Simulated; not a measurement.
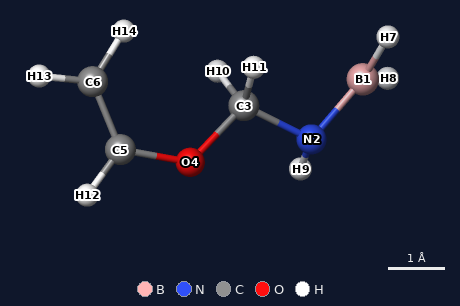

Starting structure of C₃H₈BNO (coarse preliminary run). A ball-and-stick model, seen at a tilt.

The start comes from a force field.

Level of theory: RKS PBE-D4/def2-SVP.

Input file:
```yaml
crystal:
  periodic: [false, false, false]
  atoms:
    - {symbol: B, position_ang: [-2.347400, 1.391600, 0.254000]}
    - {symbol: N, position_ang: [-1.306900, 1.016800, -0.743900]}
    - {symbol: C, position_ang: [-0.311800, 0.238500, -0.064500]}
    - {symbol: O, position_ang: [0.805800, -0.126900, -0.988200]}
    - {symbol: C, position_ang: [1.872800, -0.900000, -0.684400]}
    - {symbol: C, position_ang: [2.133200, -1.330000, 0.558700]}
    - {symbol: H, position_ang: [-2.111500, 2.156700, 1.148900]}
    - {symbol: H, position_ang: [-3.470700, 1.087600, 0.081900]}
    - {symbol: H, position_ang: [-1.748400, 0.417100, -1.414200]}
    - {symbol: H, position_ang: [-0.724200, -0.682400, 0.415100]}
    - {symbol: H, position_ang: [0.176700, 0.850800, 0.775200]}
    - {symbol: H, position_ang: [2.589700, -1.109400, -1.444400]}
    - {symbol: H, position_ang: [2.982100, -1.896900, 0.722500]}
    - {symbol: H, position_ang: [1.447700, -1.142700, 1.412100]}
basis:
  gaussian: {orbitals: def2-SVP}
hamiltonian: {xc: pbe, dispersion: d4}
relax: {f_tol: 0.03, max_steps: 200}
```

Run as
```bash
dft run in.yaml --threads 4 --pin off --events-out ev --progress --plain --max-ram 10444MiB
```

### What does the optimiser find from here?

After 12 accepted moves (13 points after the start) the energy has fallen by 136.7 kJ/mol. The largest force component goes from 3 to 0.028 eV/Å. The line search rejected the trial step at point 6 of the run, counted from 0. The atom that moves furthest after the best rigid fit is H8 (1.17 Å). By element the largest moves are H 1.17 Å, N 0.73 Å, C 0.43 Å, B 0.39 Å, O 0.24 Å. Among the contacts that change: B1–N2 1.490 → 1.402 Å, C3–O4 1.495 → 1.428 Å, C6–H13 1.034 → 1.098 Å, B1–H8 1.176 → 1.215 Å. Bond angles that change, for instance: B1–N2–C3 107.7° → 126.4°, B1–N2–H9 106.9° → 119.9°, C3–O4–C5 126.2° → 116.9°.

Step by step:

| step | E − E(0), kJ/mol | largest force component, eV/Å | note |
| --- | --- | --- | --- |
| 0 | 0.00 | 3.0219 |  |
| 1 | -70.72 | 2.1573 |  |
| 2 | -100.24 | 1.5522 |  |
| 3 | -120.67 | 0.5183 |  |
| 4 | -128.92 | 0.3101 |  |
| 5 | -133.65 | 0.2560 |  |
| 6 | -132.90 | 0.2969 | rejected |
| 7 | -134.84 | 0.1305 |  |
| 8 | -135.73 | 0.0667 |  |
| 9 | -136.13 | 0.2107 |  |
| 10 | -136.45 | 0.0828 |  |
| 11 | -136.64 | 0.0585 |  |
| 12 | -136.69 | 0.0452 |  |
| 13 | -136.70 | 0.0278 |  |

Final geometry:

```xyz
14

B    -2.1832    1.6665    0.0394
N    -1.6172    0.4573   -0.3869
C    -0.4178   -0.1432    0.1142
O     0.5948   -0.0545   -0.8883
C     1.7917   -0.6252   -0.6032
C     2.1755   -1.2454    0.5326
H    -1.6443    2.2725    0.9469
H    -3.1959    2.0613   -0.5046
H    -2.0396   -0.0586   -1.1644
H    -0.5723   -1.2199    0.3675
H    -0.1007    0.3950    1.0344
H     2.4733   -0.5146   -1.4634
H     3.1925   -1.6564    0.5900
H     1.5304   -1.3640    1.4144
```

The end point in the same view:

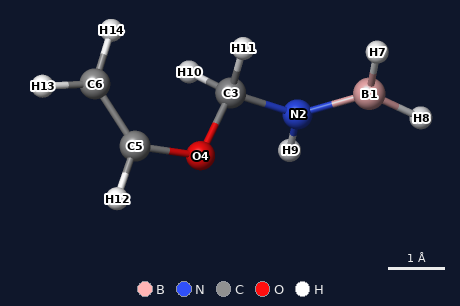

The run behind this (14 atoms in its input) needed 15 s on 4 threads of Intel Xeon Platinum 8488C. The host was shared, and the program was a development build.
